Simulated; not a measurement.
# Formation energy of Ag_Al in AlN

Ag on an Al site (Ag_Al) in AlN (F4̄3m), in a supercell of 54 atoms. The total energies were computed with r²SCAN. Formation energies are given with chemical potentials of the pure elements. For Al that is the Al-rich limit. Other conditions shift all charge states alike, by an amount that depends on the compounds of Ag too. The solid line is the lowest formation energy, dotted lines continue each charge state, and the slope is the charge.

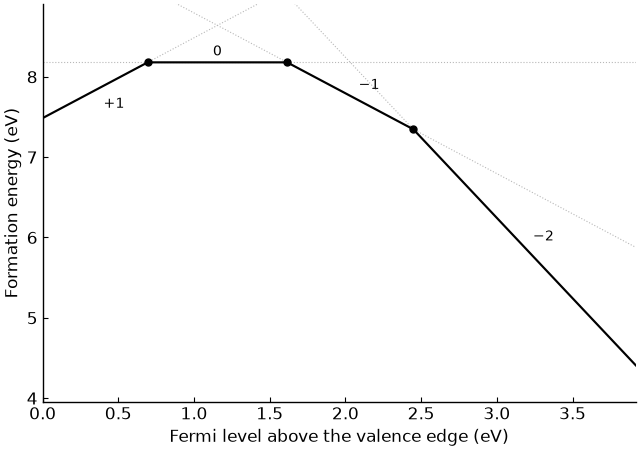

**Which charge state is the lowest with the Fermi level 0.8 eV above the valence edge, and what does the defect cost there?** 0, at 8.18 eV.

**Where is the level ε(+1/0)?** 0.69 eV above the valence edge, which is 3.22 eV below the conduction edge.

**Does it act as a donor or an acceptor when the Fermi level is in the middle of the gap?** As an acceptor: it is negatively charged.

Charge states from +1 to −2 were run. Charged states carry corrections for the periodic images and the potential's zero, of up to 0.59 eV. The gap is 3.92 eV in r²SCAN, as a rule still less than the measured one. The chemical potential of Ag is that of the pure element; where a compound with the host's elements holds it more firmly, the true limit is lower, which raises all these energies alike and leaves the levels alone. The host's structure is taken as given; whether AlN has it at room conditions isn't tested.

Wall times in the study that this comes from, which may hold more runs than are used here, all on 4 threads of Arm Neoverse V1, shared host:

| run | level | formula | atoms | charge | k-mesh | cutoff | runs | wall time |
| --- | --- | --- | --- | --- | --- | --- | --- | --- |
| relaxation of atoms | r2SCAN | Al26AgN27 | 54 | -2 | 1×1×1 | 500 eV | 1 | 56 s |
| relaxation of atoms | r2SCAN, spin-polarised | Al26AgN27 | 54 | -1 | 1×1×1 | 500 eV | 1 | 3.8 min |
| relaxation of atoms | r2SCAN | Al26AgN27 | 54 | 0 | 1×1×1 | 500 eV | 1 | 98 s |
| relaxation of atoms | r2SCAN, spin-polarised | Al26AgN27 | 54 | 0 | 1×1×1 | 500 eV | 1 | 2.8 min |
| relaxation of atoms | r2SCAN, spin-polarised | Al26AgN27 | 54 | +1 | 1×1×1 | 500 eV | 2 | 2.2 to 2.6 min each |
| relaxation of atoms and bands | r2SCAN | AlN | 2 | 0 | 3×3×3 | 500 eV | 1 | 2.1 s |
| SCF, from a saved state | r2SCAN | Al26AgN27 | 54 | -2 | 2×2×2 | 500 eV | 1 | 51 s |
| SCF, from a saved state | r2SCAN | Al26AgN27 | 54 | 0 | 2×2×2 | 500 eV | 5 | 53 to 62 s each |
| SCF and fields at the nuclei, from a saved state | r2SCAN, spin-polarised | Al26AgN27 | 54 | -1 | 2×2×2 | 500 eV | 1 | 2.1 min |
| SCF and fields at the nuclei, from a saved state | r2SCAN, spin-polarised | Al26AgN27 | 54 | 0 | 2×2×2 | 500 eV | 1 | 2.3 min |
| SCF and fields at the nuclei, from a saved state | r2SCAN, spin-polarised | Al26AgN27 | 54 | +1 | 2×2×2 | 500 eV | 2 | 1.9 min each |
| SCF and bands | r2SCAN | AlN | 2 | 0 | 6×6×6 | 500 eV | 1 | 1.7 s |
| place-levels (post-processing) | r2SCAN | Al26AgN27 | 54 | 0 | – | – | 1 | 0.6 s |

Each time is that of one step. Some steps read the files of earlier runs, which need not all be listed here.
